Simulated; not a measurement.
A series of calculations on SiPH7

**1. Relaxation**

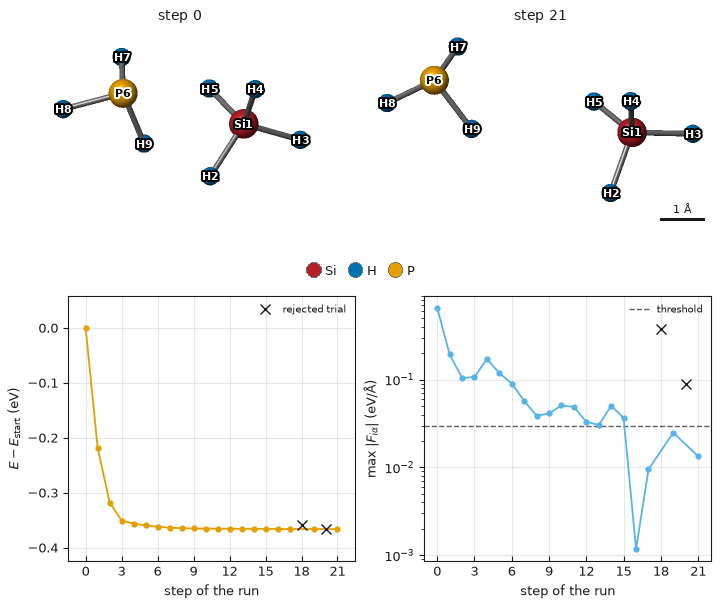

First and last geometry of a relaxation of SiPH7, with the history of the run. The picture is a ball-and-stick view, seen at a tilt.

The run was meant to prepare an end point of a later path (reaction) calculation, from a guessed geometry; whether the relaxed structure still is that end point isn't judged here.

These are results of RHF/def2-SVP, not measurements.

The input:
```yaml
crystal:
  periodic: [false, false, false]
  atoms:
    - { symbol: Si, position_ang: [0.322762, 0.00538, -0.122579] }
    - { symbol: H, position_ang: [0.371647, -0.011545, 1.342743] }
    - { symbol: H, position_ang: [1.684058, 0.132284, -0.699015] }
    - { symbol: H, position_ang: [-0.502342, 1.150904, -0.566076] }
    - { symbol: H, position_ang: [-0.280674, -1.25758, -0.602497] }
    - { symbol: P, position_ang: [-2.754251, 0.183131, 1.313198] }
    - { symbol: H, position_ang: [-2.787312, -0.857751, 0.360408] }
    - { symbol: H, position_ang: [-3.428619, -0.551452, 2.321073] }
    - { symbol: H, position_ang: [-1.449669, -0.105471, 1.786045] }
basis:
  gaussian: { orbitals: def2-SVP }
hamiltonian:
  xc: hf
relax:
  f_tol: 0.03
  max_steps: 50
```

Run as
```bash
dft run input.yaml --threads 1 --pin off --max-ram 2048MiB --backend cpu --events-out ev --progress --plain --runs-dir out
```

### What do the curves and the structures tell?

It converged. After 19 accepted moves (21 points after the start) the energy has fallen by 0.366 eV. Largest force component: 0.66 eV/Å at the start, 0.013 eV/Å at the end. The line search rejected the trial steps at points 18, 20 of the run, counted from 0. The forces were under the threshold at step 16 (counted from 0), but the run went on from there. The atom that moves furthest after the best rigid fit is H9 (1.33 Å). Largest moves by element: H 1.33 Å, P 1.29 Å, Si 0.80 Å. Some distances before and after: Si1–H2 1.466 → 1.481 Å, P6–H8 1.418 → 1.413 Å.

Limits of the set-up: Hartree-Fock leaves out electron correlation.

**2. Relaxation**

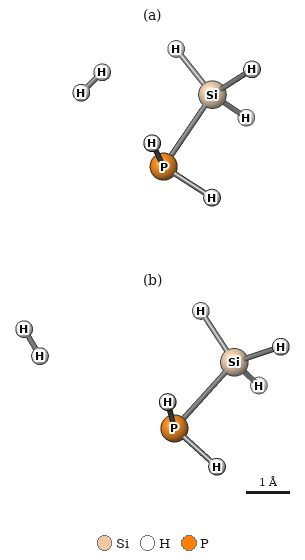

The structure of SiPH$_{7}$ before (top) and after (bottom) a relaxation, at one scale.

Style: ball-and-stick. Shown at a tilt.

The run was meant to prepare an end point of a later path (reaction) calculation, from a guessed geometry; whether the relaxed structure still is that end point isn't judged here.

Computed with RHF/def2-SVP.

Input file:
```yaml
crystal:
  periodic: [false, false, false]
  atoms:
    - { symbol: Si, position_ang: [-0.529042, -0.063984, -0.355858] }
    - { symbol: H, position_ang: [0.122045, 0.049935, 2.239347] }
    - { symbol: H, position_ang: [0.758178, 0.202422, 0.318259] }
    - { symbol: H, position_ang: [-0.705362, 0.958083, -1.418974] }
    - { symbol: H, position_ang: [-0.443083, -1.39672, -1.001713] }
    - { symbol: P, position_ang: [-2.27183, 0.125321, 0.992785] }
    - { symbol: H, position_ang: [-3.222587, -0.225568, 0.006332] }
    - { symbol: H, position_ang: [-2.199427, -1.153127, 1.58482] }
    - { symbol: H, position_ang: [-0.333293, 0.191538, 2.768304] }
basis:
  gaussian: { orbitals: def2-SVP }
hamiltonian:
  xc: hf
relax:
  f_tol: 0.03
  max_steps: 50
```

Run as
```bash
dft run input.yaml --threads 1 --pin off --max-ram 2048MiB --backend cpu --events-out ev --progress --plain --runs-dir out
```

Question: What changed between the two?

Answer: Over 27 accepted moves (31 points after the start) the energy falls by 34.9 kJ/mol. Largest force component: 1.2 eV/Å at the start, 0.0078 eV/Å at the end. The line search rejected the trial steps at points 12, 16, 18, 20 of the run, counted from 0. The forces were under the threshold at step 11 (counted from 0), but the run went on from there. The largest move after the best rigid fit is that of H2, 1.85 Å. By element the largest moves are H 1.85 Å, Si 0.52 Å, P 0.27 Å. Among the contacts that change: Si1–P6 2.212 → 2.279 Å, H2–H9 0.712 → 0.747 Å, Si1–H4 1.485 → 1.481 Å. Bond angles that change, for instance: H3–Si1–P6 113.1° → 108.1°.

Limits of the set-up: Hartree-Fock leaves out electron correlation.

**3. Path**

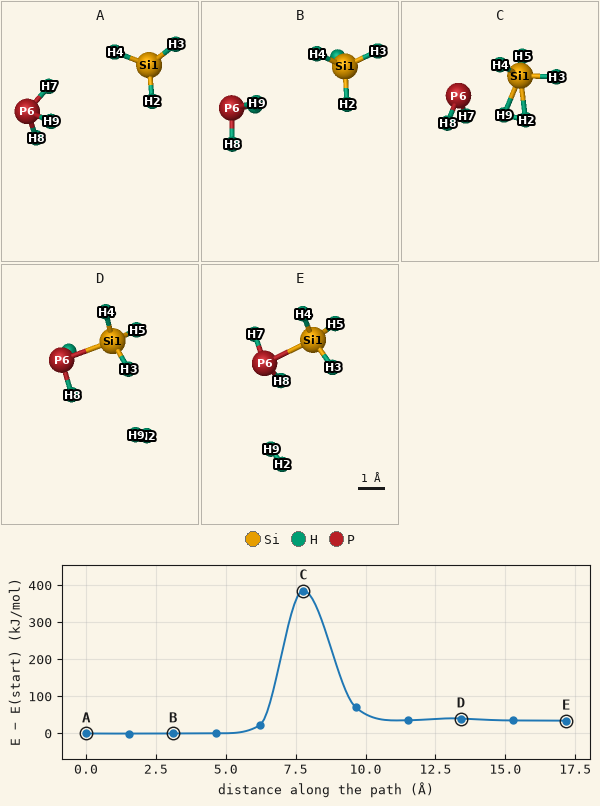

NEB run on SiPH7, made up at the start of SiH4 and PH3. Images are numbered from 0 (start) to 10 (end). Frames A to E are images 0, 2, 5, 8, 10. Style: ball-and-stick. Shown from a free direction.

These are results of RHF/def2-SVP, not measurements. Run with 9 movable images; climbing image; force threshold 0.03 eV/Å; iteration limit 60; starting path through a guess of the saddle point.

### What happens along the path, and what is the barrier?

The path has more than one stage, and so few images may leave a stage unresolved. Breaking: P6–H9 (1.41 → 2.01 at the top → 3.64 Å), Si1–H2 (1.48 → 1.73 at the top → 5.04 Å). Forming: H2–H9 (4.29 → 0.91 at the top → 0.75 Å), Si1–P6 (5.48 → 2.71 at the top → 2.28 Å). The energy climbs by 385.9 kJ/mol to image 5 and then falls by 351.4 kJ/mol, so the end point sits at +34.6 kJ/mol. The band converged in 35 iterations. The largest component of the band force went from 5.4 to 0.025 eV/Å. The climbing image converged on the top of the path. Its vibrational analysis gives one imaginary mode (1518i cm⁻¹), as a transition state must have.

Limits of the set-up: the start holds two separate molecules, 3.9 Å apart at their closest, whose relative position is a soft coordinate and is computed without a dispersion correction; Hartree-Fock leaves out electron correlation.

Time and hardware: 4 timed runs behind this took 13 s to 3 min of wall time each, on one thread of Arm Neoverse V2. The hosts were shared, and the program was a development build.
